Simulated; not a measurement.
C₂H₇ClOSi: molecular dynamics (part 1 of 3)

- system: C₂H₇ClOSi
- method: RKS PBE0/def2-SVP

It belongs to a series of runs on one base structure; here: dynamics from the highest image of the converged band. Figures and captions count atoms from 1; the log counts them from 0 in places.

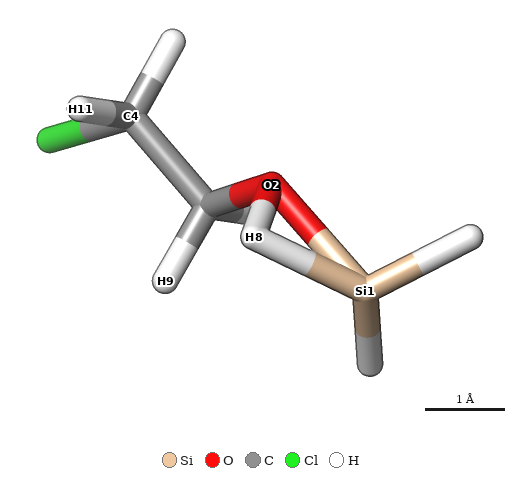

Figure 1. The input geometry (stick view, seen at a tilt; atoms are numbered from 1 in the order of the input).

**Input file**
```yaml
crystal:
  periodic: [false, false, false]
  atoms:
    - { symbol: Si, position_ang: [-1.291105, -0.706652, 1.934057] }
    - { symbol: O, position_ang: [-0.347633, 0.399615, 0.692932] }
    - { symbol: C, position_ang: [0.273928, -0.189644, -0.433305] }
    - { symbol: C, position_ang: [0.762156, 0.911, -1.350342] }
    - { symbol: Cl, position_ang: [1.564336, 0.202877, -2.775382] }
    - { symbol: H, position_ang: [-0.633329, -0.386909, 3.247749] }
    - { symbol: H, position_ang: [-0.745516, -2.067132, 1.585442] }
    - { symbol: H, position_ang: [-1.612279, 0.358905, 0.739671] }
    - { symbol: H, position_ang: [-0.424891, -0.851964, -0.977375] }
    - { symbol: H, position_ang: [1.120269, -0.811321, -0.092858] }
    - { symbol: H, position_ang: [-0.074646, 1.52996, -1.702617] }
    - { symbol: H, position_ang: [1.485613, 1.556065, -0.833973] }
basis:
  gaussian: { orbitals: def2-SVP }
hamiltonian:
  xc: pbe0
md:
  timestep: 0.5
  n_steps: 200
  ensemble: nve
  temperature: 300.0
  initial_velocities: maxwell_boltzmann
  seed: 11101
```

Machine: 2 threads of Arm Neoverse V1, 24 GiB of memory available, shared host.

Run as:
```bash
dft run input.yaml --threads 2 --pin off --max-ram 3072MiB --backend cpu --events-out ev --progress --plain --runs-dir out
```

**What the program printed**
```
Engine: dft, aarch64-unknown-linux-gnu
Functional definition: PBE0
  parameter a = 0.25
  parameter kappa = 0.804
  parameter beta = 0.06672455060314922
  exchange = (1 - a)*pbe_x(kappa = kappa, mu = beta*pi^2/3) + a*exact_x
  correlation = pbe_c(beta = beta)
1203 factors; integrals over basis functions are off by at most 4.0e-4 eV
mean field evaluation 1: about -24606.9653 eV, gradient 4.2e1 eV
mean field evaluation 2: about -24597.1489 eV, gradient 8.0e1 eV
mean field evaluation 4: about -24610.8826 eV, gradient 4.9e0 eV
mean field evaluation 8: about -24610.9584 eV, gradient 5.5e-2 eV
mean field evaluation 16: about -24610.9584 eV, gradient 2.1e-5 eV
mean field -24610.95839502 eV, -904.4360391102 hartree, gradient 2.1e-5 eV, S^2 0.000000; 0 other end points of the search recorded, 0 dependent functions left out
the calculation of the forces begins
reference -24610.95842358 eV, -904.4360401599 hartree; 29, 29 occupied and 84, 84 virtual orbitals, 1203 factors
md step     0: t =     0.00 fs  T =   300.0 K  F+E_penalty+E_count = -24610.95839502 eV  E_kin = 0.387780 eV  conserved = -24610.57061502 eV  (27 SCF iters)
these checks for a lower state are left out or cut short: starts, cluster_reference, orbital_swaps, neighbouring_geometries, increment
1203 factors; integrals over basis functions are off by at most 4.2e-4 eV
mean field -24610.95609644 eV, -904.4359546391 hartree, gradient 8.1e-6 eV, S^2 0.000000; 0 other end points of the search recorded, 0 dependent functions left out
the calculation of the forces begins
reference -24610.95612501 eV, -904.4359556890 hartree; 29, 29 occupied and 84, 84 virtual orbitals, 1203 factors
md step     1: t =     0.50 fs  T =   298.2 K  F+E_penalty+E_count = -24610.95609644 eV  E_kin = 0.385513 eV  conserved = -24610.57058376 eV  (31 SCF iters)
[... from here on the SCF iterations and repeated set-up lines of each step are left out, up to the last step ...]
md step     2: t =     1.00 fs  T =   293.3 K  F+E_penalty+E_count = -24610.94956897 eV  E_kin = 0.379056 eV  conserved = -24610.57051329 eV  (31 SCF iters)
md step     3: t =     1.50 fs  T =   285.8 K  F+E_penalty+E_count = -24610.93989184 eV  E_kin = 0.369472 eV  conserved = -24610.57042019 eV  (26 SCF iters)
md step     4: t =     2.00 fs  T =   277.1 K  F+E_penalty+E_count = -24610.92850636 eV  E_kin = 0.358181 eV  conserved = -24610.57032544 eV  (26 SCF iters)
md step     5: t =     2.50 fs  T =   268.2 K  F+E_penalty+E_count = -24610.91689159 eV  E_kin = 0.346644 eV  conserved = -24610.57024718 eV  (26 SCF iters)
md step     6: t =     3.00 fs  T =   260.0 K  F+E_penalty+E_count = -24610.90628300 eV  E_kin = 0.336089 eV  conserved = -24610.57019444 eV  (26 SCF iters)
md step     7: t =     3.50 fs  T =   253.3 K  F+E_penalty+E_count = -24610.89752944 eV  E_kin = 0.327364 eV  conserved = -24610.57016541 eV  (31 SCF iters)
md step     8: t =     4.00 fs  T =   248.3 K  F+E_penalty+E_count = -24610.89112334 eV  E_kin = 0.320975 eV  conserved = -24610.57014873 eV  (31 SCF iters)
md step     9: t =     4.50 fs  T =   245.4 K  F+E_penalty+E_count = -24610.88737315 eV  E_kin = 0.317243 eV  conserved = -24610.57013053 eV  (31 SCF iters)
md step    10: t =     5.00 fs  T =   244.9 K  F+E_penalty+E_count = -24610.88662376 eV  E_kin = 0.316525 eV  conserved = -24610.57009898 eV  (31 SCF iters)
md step    11: t =     5.50 fs  T =   247.1 K  F+E_penalty+E_count = -24610.88943347 eV  E_kin = 0.319382 eV  conserved = -24610.57005172 eV  (31 SCF iters)
md step    12: t =     6.00 fs  T =   252.7 K  F+E_penalty+E_count = -24610.89662397 eV  E_kin = 0.326628 eV  conserved = -24610.56999589 eV  (31 SCF iters)
md step    13: t =     6.50 fs  T =   262.4 K  F+E_penalty+E_count = -24610.90918042 eV  E_kin = 0.339232 eV  conserved = -24610.56994792 eV  (31 SCF iters)
md step    14: t =     7.00 fs  T =   277.0 K  F+E_penalty+E_count = -24610.92801025 eV  E_kin = 0.358080 eV  conserved = -24610.56993071 eV  (31 SCF iters)
md step    15: t =     7.50 fs  T =   296.8 K  F+E_penalty+E_count = -24610.95360616 eV  E_kin = 0.383637 eV  conserved = -24610.56996924 eV  (30 SCF iters)
md step    16: t =     8.00 fs  T =   321.5 K  F+E_penalty+E_count = -24610.98568835 eV  E_kin = 0.415607 eV  conserved = -24610.57008150 eV  (30 SCF iters)
md step    17: t =     8.50 fs  T =   350.2 K  F+E_penalty+E_count = -24611.02295272 eV  E_kin = 0.452685 eV  conserved = -24610.57026734 eV  (30 SCF iters)
md step    18: t =     9.00 fs  T =   381.1 K  F+E_penalty+E_count = -24611.06310459 eV  E_kin = 0.492613 eV  conserved = -24610.57049201 eV  (28 SCF iters)
md step    19: t =     9.50 fs  T =   412.1 K  F+E_penalty+E_count = -24611.10339518 eV  E_kin = 0.532717 eV  conserved = -24610.57067840 eV  (30 SCF iters)
md step    20: t =    10.00 fs  T =   441.8 K  F+E_penalty+E_count = -24611.14173670 eV  E_kin = 0.571009 eV  conserved = -24610.57072726 eV  (30 SCF iters)
md step    21: t =    10.50 fs  T =   469.9 K  F+E_penalty+E_count = -24611.17803329 eV  E_kin = 0.607442 eV  conserved = -24610.57059079 eV  (30 SCF iters)
md step    22: t =    11.00 fs  T =   498.5 K  F+E_penalty+E_count = -24611.21469950 eV  E_kin = 0.644342 eV  conserved = -24610.57035703 eV  (30 SCF iters)
md step    23: t =    11.50 fs  T =   529.9 K  F+E_penalty+E_count = -24611.25524808 eV  E_kin = 0.685002 eV  conserved = -24610.57024634 eV  (31 SCF iters)
md step    24: t =    12.00 fs  T =   565.3 K  F+E_penalty+E_count = -24611.30115730 eV  E_kin = 0.730711 eV  conserved = -24610.57044663 eV  (27 SCF iters)
md step    25: t =    12.50 fs  T =   602.2 K  F+E_penalty+E_count = -24611.34935726 eV  E_kin = 0.778434 eV  conserved = -24610.57092306 eV  (27 SCF iters)
md step    26: t =    13.00 fs  T =   635.5 K  F+E_penalty+E_count = -24611.39289765 eV  E_kin = 0.821473 eV  conserved = -24610.57142495 eV  (27 SCF iters)
md step    27: t =    13.50 fs  T =   659.9 K  F+E_penalty+E_count = -24611.42461740 eV  E_kin = 0.852924 eV  conserved = -24610.57169301 eV  (27 SCF iters)
md step    28: t =    14.00 fs  T =   672.5 K  F+E_penalty+E_count = -24611.44093343 eV  E_kin = 0.869300 eV  conserved = -24610.57163384 eV  (27 SCF iters)
md step    29: t =    14.50 fs  T =   674.6 K  F+E_penalty+E_count = -24611.44325636 eV  E_kin = 0.871933 eV  conserved = -24610.57132361 eV  (27 SCF iters)
md step    30: t =    15.00 fs  T =   669.9 K  F+E_penalty+E_count = -24611.43688003 eV  E_kin = 0.865968 eV  conserved = -24610.57091205 eV  (27 SCF iters)
md step    31: t =    15.50 fs  T =   663.9 K  F+E_penalty+E_count = -24611.42868479 eV  E_kin = 0.858147 eV  conserved = -24610.57053818 eV  (27 SCF iters)
md step    32: t =    16.00 fs  T =   661.2 K  F+E_penalty+E_count = -24611.42492011 eV  E_kin = 0.854622 eV  conserved = -24610.57029794 eV  (27 SCF iters)
md step    33: t =    16.50 fs  T =   664.8 K  F+E_penalty+E_count = -24611.42962288 eV  E_kin = 0.859379 eV  conserved = -24610.57024339 eV  (27 SCF iters)
md step    34: t =    17.00 fs  T =   675.7 K  F+E_penalty+E_count = -24611.44373775 eV  E_kin = 0.873351 eV  conserved = -24610.57038711 eV  (27 SCF iters)
md step    35: t =    17.50 fs  T =   691.8 K  F+E_penalty+E_count = -24611.46490658 eV  E_kin = 0.894210 eV  conserved = -24610.57069628 eV  (27 SCF iters)
md step    36: t =    18.00 fs  T =   709.4 K  F+E_penalty+E_count = -24611.48802854 eV  E_kin = 0.916953 eV  conserved = -24610.57107583 eV  (27 SCF iters)
md step    37: t =    18.50 fs  T =   723.7 K  F+E_penalty+E_count = -24611.50681767 eV  E_kin = 0.935457 eV  conserved = -24610.57136098 eV  (27 SCF iters)
md step    38: t =    19.00 fs  T =   731.1 K  F+E_penalty+E_count = -24611.51639294 eV  E_kin = 0.945031 eV  conserved = -24610.57136156 eV  (27 SCF iters)
md step    39: t =    19.50 fs  T =   731.2 K  F+E_penalty+E_count = -24611.51613503 eV  E_kin = 0.945142 eV  conserved = -24610.57099298 eV  (28 SCF iters)
md step    40: t =    20.00 fs  T =   727.6 K  F+E_penalty+E_count = -24611.51086821 eV  E_kin = 0.940444 eV  conserved = -24610.57042409 eV  (27 SCF iters)
md step    41: t =    20.50 fs  T =   725.9 K  F+E_penalty+E_count = -24611.50834219 eV  E_kin = 0.938291 eV  conserved = -24610.57005094 eV  (27 SCF iters)
md step    42: t =    21.00 fs  T =   729.9 K  F+E_penalty+E_count = -24611.51359960 eV  E_kin = 0.943412 eV  conserved = -24610.57018776 eV  (27 SCF iters)
md step    43: t =    21.50 fs  T =   737.9 K  F+E_penalty+E_count = -24611.52460537 eV  E_kin = 0.953851 eV  conserved = -24610.57075426 eV  (27 SCF iters)
md step    44: t =    22.00 fs  T =   744.3 K  F+E_penalty+E_count = -24611.53338642 eV  E_kin = 0.962036 eV  conserved = -24610.57135060 eV  (27 SCF iters)
md step    45: t =    22.50 fs  T =   742.7 K  F+E_penalty+E_count = -24611.53166325 eV  E_kin = 0.960038 eV  conserved = -24610.57162511 eV  (27 SCF iters)
md step    46: t =    23.00 fs  T =   730.6 K  F+E_penalty+E_count = -24611.51592721 eV  E_kin = 0.944425 eV  conserved = -24610.57150258 eV  (27 SCF iters)
md step    47: t =    23.50 fs  T =   709.8 K  F+E_penalty+E_count = -24611.48862425 eV  E_kin = 0.917496 eV  conserved = -24610.57112785 eV  (27 SCF iters)
md step    48: t =    24.00 fs  T =   684.9 K  F+E_penalty+E_count = -24611.45605637 eV  E_kin = 0.885356 eV  conserved = -24610.57070011 eV  (27 SCF iters)
md step    49: t =    24.50 fs  T =   661.4 K  F+E_penalty+E_count = -24611.42532328 eV  E_kin = 0.854954 eV  conserved = -24610.57036936 eV  (27 SCF iters)
md step    50: t =    25.00 fs  T =   643.4 K  F+E_penalty+E_count = -24611.40191757 eV  E_kin = 0.831704 eV  conserved = -24610.57021365 eV  (27 SCF iters)
md step    51: t =    25.50 fs  T =   632.9 K  F+E_penalty+E_count = -24611.38840457 eV  E_kin = 0.818149 eV  conserved = -24610.57025555 eV  (28 SCF iters)
md step    52: t =    26.00 fs  T =   629.4 K  F+E_penalty+E_count = -24611.38400046 eV  E_kin = 0.813519 eV  conserved = -24610.57048168 eV  (27 SCF iters)
md step    53: t =    26.50 fs  T =   629.7 K  F+E_penalty+E_count = -24611.38482414 eV  E_kin = 0.813990 eV  conserved = -24610.57083450 eV  (27 SCF iters)
md step    54: t =    27.00 fs  T =   629.5 K  F+E_penalty+E_count = -24611.38488550 eV  E_kin = 0.813689 eV  conserved = -24610.57119619 eV  (27 SCF iters)
md step    55: t =    27.50 fs  T =   624.1 K  F+E_penalty+E_count = -24611.37803660 eV  E_kin = 0.806654 eV  conserved = -24610.57138215 eV  (26 SCF iters)
md step    56: t =    28.00 fs  T =   610.9 K  F+E_penalty+E_count = -24611.36087155 eV  E_kin = 0.789668 eV  conserved = -24610.57120311 eV  (27 SCF iters)
md step    57: t =    28.50 fs  T =   591.8 K  F+E_penalty+E_count = -24611.33553855 eV  E_kin = 0.764915 eV  conserved = -24610.57062337 eV  (30 SCF iters)
md step    58: t =    29.00 fs  T =   572.7 K  F+E_penalty+E_count = -24611.31012765 eV  E_kin = 0.740216 eV  conserved = -24610.56991176 eV  (30 SCF iters)
md step    59: t =    29.50 fs  T =   561.0 K  F+E_penalty+E_count = -24611.29464804 eV  E_kin = 0.725105 eV  conserved = -24610.56954304 eV  (30 SCF iters)
md step    60: t =    30.00 fs  T =   560.5 K  F+E_penalty+E_count = -24611.29423817 eV  E_kin = 0.724441 eV  conserved = -24610.56979686 eV  (28 SCF iters)
md step    61: t =    30.50 fs  T =   568.4 K  F+E_penalty+E_count = -24611.30523543 eV  E_kin = 0.734763 eV  conserved = -24610.57047219 eV  (30 SCF iters)
md step    62: t =    31.00 fs  T =   577.8 K  F+E_penalty+E_count = -24611.31799433 eV  E_kin = 0.746904 eV  conserved = -24610.57109044 eV  (30 SCF iters)
md step    63: t =    31.50 fs  T =   582.1 K  F+E_penalty+E_count = -24611.32369829 eV  E_kin = 0.752377 eV  conserved = -24610.57132162 eV  (30 SCF iters)
md step    64: t =    32.00 fs  T =   578.8 K  F+E_penalty+E_count = -24611.31925326 eV  E_kin = 0.748100 eV  conserved = -24610.57115372 eV  (30 SCF iters)
md step    65: t =    32.50 fs  T =   570.1 K  F+E_penalty+E_count = -24611.30762250 eV  E_kin = 0.736850 eV  conserved = -24610.57077225 eV  (30 SCF iters)
md step    66: t =    33.00 fs  T =   560.7 K  F+E_penalty+E_count = -24611.29510809 eV  E_kin = 0.724723 eV  conserved = -24610.57038554 eV  (30 SCF iters)
md step    67: t =    33.50 fs  T =   555.4 K  F+E_penalty+E_count = -24611.28810057 eV  E_kin = 0.717960 eV  conserved = -24610.57014067 eV  (30 SCF iters)
md step    68: t =    34.00 fs  T =   557.5 K  F+E_penalty+E_count = -24611.29068732 eV  E_kin = 0.720576 eV  conserved = -24610.57011159 eV  (30 SCF iters)
md step    69: t =    34.50 fs  T =   567.1 K  F+E_penalty+E_count = -24611.30339772 eV  E_kin = 0.733085 eV  conserved = -24610.57031278 eV  (30 SCF iters)
md step    70: t =    35.00 fs  T =   582.0 K  F+E_penalty+E_count = -24611.32295002 eV  E_kin = 0.752247 eV  conserved = -24610.57070314 eV  (30 SCF iters)
md step    71: t =    35.50 fs  T =   597.1 K  F+E_penalty+E_count = -24611.34295247 eV  E_kin = 0.771778 eV  conserved = -24610.57117450 eV  (30 SCF iters)
md step    72: t =    36.00 fs  T =   606.6 K  F+E_penalty+E_count = -24611.35568718 eV  E_kin = 0.784140 eV  conserved = -24610.57154690 eV  (30 SCF iters)
md step    73: t =    36.50 fs  T =   606.0 K  F+E_penalty+E_count = -24611.35497624 eV  E_kin = 0.783369 eV  conserved = -24610.57160731 eV  (30 SCF iters)
md step    74: t =    37.00 fs  T =   594.3 K  F+E_penalty+E_count = -24611.33941143 eV  E_kin = 0.768172 eV  conserved = -24610.57123934 eV  (30 SCF iters)
md step    75: t =    37.50 fs  T =   575.1 K  F+E_penalty+E_count = -24611.31400571 eV  E_kin = 0.743420 eV  conserved = -24610.57058582 eV  (30 SCF iters)
md step    76: t =    38.00 fs  T =   555.4 K  F+E_penalty+E_count = -24611.28800894 eV  E_kin = 0.717955 eV  conserved = -24610.57005385 eV  (27 SCF iters)
md step    77: t =    38.50 fs  T =   540.8 K  F+E_penalty+E_count = -24611.26905210 eV  E_kin = 0.699037 eV  conserved = -24610.57001512 eV  (27 SCF iters)
md step    78: t =    39.00 fs  T =   531.8 K  F+E_penalty+E_count = -24611.25791346 eV  E_kin = 0.687461 eV  conserved = -24610.57045247 eV  (27 SCF iters)
md step    79: t =    39.50 fs  T =   524.3 K  F+E_penalty+E_count = -24611.24873203 eV  E_kin = 0.677744 eV  conserved = -24610.57098813 eV  (27 SCF iters)
md step    80: t =    40.00 fs  T =   513.0 K  F+E_penalty+E_count = -24611.23429483 eV  E_kin = 0.663043 eV  conserved = -24610.57125229 eV  (27 SCF iters)
md step    81: t =    40.50 fs  T =   495.3 K  F+E_penalty+E_count = -24611.21136083 eV  E_kin = 0.640219 eV  conserved = -24610.57114232 eV  (27 SCF iters)
md step    82: t =    41.00 fs  T =   473.1 K  F+E_penalty+E_count = -24611.18226259 eV  E_kin = 0.611479 eV  conserved = -24610.57078398 eV  (27 SCF iters)
md step    83: t =    41.50 fs  T =   450.8 K  F+E_penalty+E_count = -24611.15311332 eV  E_kin = 0.582745 eV  conserved = -24610.57036841 eV  (27 SCF iters)
md step    84: t =    42.00 fs  T =   433.9 K  F+E_penalty+E_count = -24611.13089430 eV  E_kin = 0.560851 eV  conserved = -24610.57004345 eV  (27 SCF iters)
md step    85: t =    42.50 fs  T =   426.4 K  F+E_penalty+E_count = -24611.12108561 eV  E_kin = 0.551195 eV  conserved = -24610.56989017 eV  (27 SCF iters)
md step    86: t =    43.00 fs  T =   430.4 K  F+E_penalty+E_count = -24611.12629959 eV  E_kin = 0.556361 eV  conserved = -24610.56993874 eV  (27 SCF iters)
md step    87: t =    43.50 fs  T =   445.3 K  F+E_penalty+E_count = -24611.14575264 eV  E_kin = 0.575571 eV  conserved = -24610.57018181 eV  (27 SCF iters)
```

The PBE0/def2-SVP dynamics run behind this (12 atoms in its input) took 11 min on 2 threads of Arm Neoverse V1. The machine was shared, and the program was a development build.
